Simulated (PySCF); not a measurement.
**C6H11NS (SMILES CN/C(C)=C/C(C)=S): density, localisation and related maps**

The calculation's input:

```
{"job": {"kind": "nmr", "xc": "BHandHLYP", "basis": "pcSseg-1", "pop": false}, "charge": 0, "multiplicity": 1}
C     -2.046374    -1.561222    -0.915222
N     -1.860177    -0.265296    -0.310716
C     -0.600078     0.284734    -0.169439
C     -0.615440     1.729286     0.239455
C      0.535616    -0.407679    -0.311140
C      1.879566     0.132951    -0.084293
C      2.452690    -0.029353     1.283220
S      2.734802     0.828802    -1.283761
H     -1.629907    -1.621350    -1.928830
H     -3.111454    -1.778599    -0.958651
H     -1.565945    -2.320918    -0.297216
H     -2.572109     0.409852    -0.547734
H     -1.148997     2.325805    -0.500393
H      0.395458     2.115989     0.324789
H     -1.122973     1.844630     1.196694
H      0.524610    -1.440266    -0.629671
H      3.436200     0.428590     1.352969
H      2.531843    -1.091215     1.520326
H      1.782669     0.415260     2.019614
```

Run with:

```sh
OMP_NUM_THREADS=1 python ens_run.py task.json out
```

Geometry: GFN2-xTB.

Level of theory: BHandHLYP/pcSseg-1, SCF density, gas phase, non-relativistic in PySCF 2.14.0.

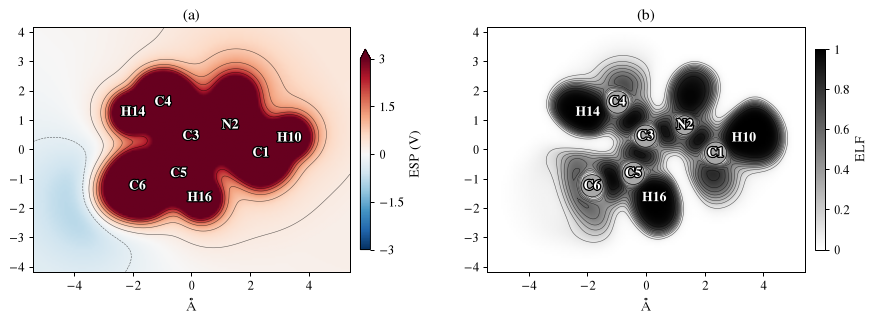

Figure 1. (a) molecular electrostatic potential; (b) ELF on the plane of atoms C3, C5 and C6. Grey discs cover the atomic cores in the ELF map.

Question: Describe what can be read from this map.

Answer: The section cuts through C, N and H sites.
C–C (1.34 Å): the ELF peaks at about 0.95 between the atoms: a short, multiple covalent bond.
C–N (1.38 Å): the ELF peaks at about 0.95 between the atoms (a covalent bond).
C–N (1.44 Å): the ELF peaks at about 0.95 between the atoms: a shared electron pair.
C–C (1.47 Å): the ELF peaks at about 0.95 between the atoms (a shared electron pair).
C–H (1.08 Å): the ELF climbs to about 1 towards the hydrogen, as it does in any bond to H; an ordinary covalent bond to hydrogen.
In this plane, outside the dense part of the molecule, the potential is most negative (−0.8 V) near H17, which lies off the plane.

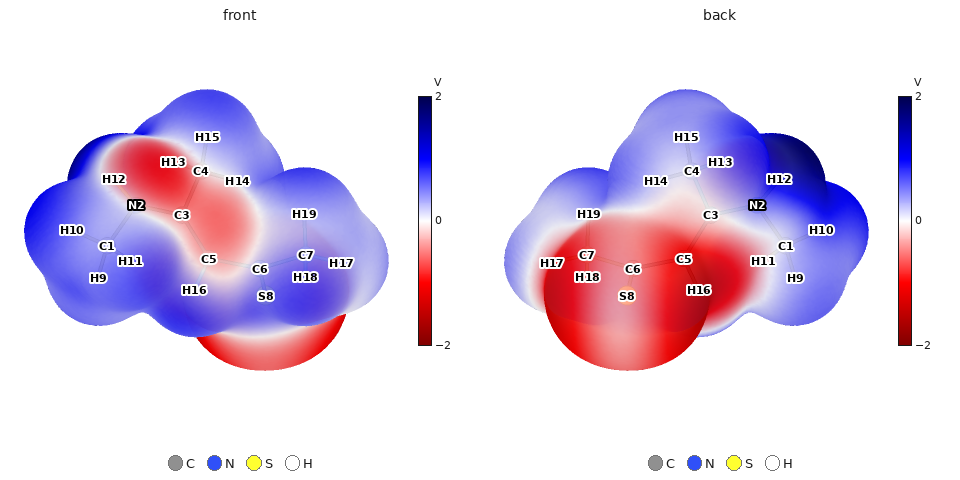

Figure 2. The molecular electrostatic potential painted on the density surface at 0.002 e/bohr³, seen from the front and from behind; red is negative and blue positive.

Question: Describe the electrostatic potential map.

Answer: The most negative region (about −1.6 V, or −37 kcal/mol for a unit charge) lies over S8, the most positive (about +1.8 V, or +42 kcal/mol for a unit charge) over H12.

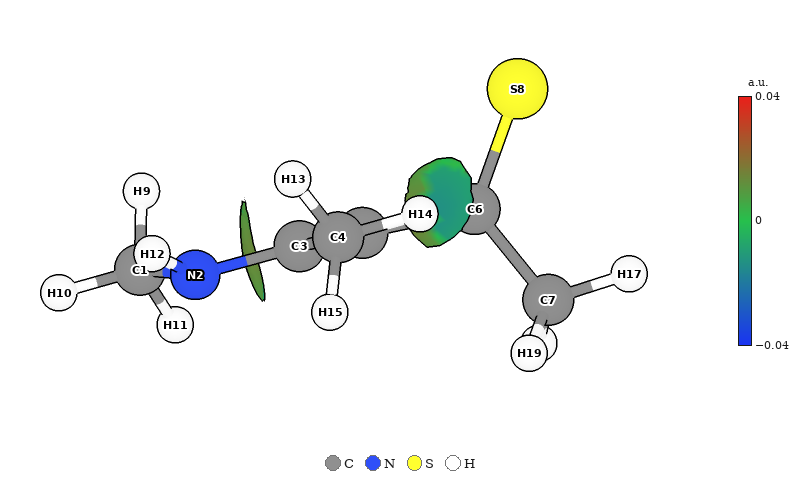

Figure 3. Non-covalent interaction (NCI) plot: the surface where the reduced density gradient is 0.5, for densities under 0.05 a.u., coloured by sign(λ₂)ρ; seen from one side.

Question: Which non-covalent interactions does the plot reveal?

Answer:
- Between H16 and C5 on one side and C1 and H11 on the other: a weak contact, attractive (blue-green) on one side and crowded (olive to red) on the other
- Between H14 and C4 on one side and C6 and C5 on the other: a weak contact, attractive (blue-green) on one side and crowded (olive to red) on the other

Time and hardware: the BHandHLYP/pcSseg-1 NMR shielding run behind this (19 atoms in its input) took 44 s of wall time on one thread of Arm Neoverse V1, with a peak memory of 0.89 GiB. The host was shared with other jobs, which can slow a run.
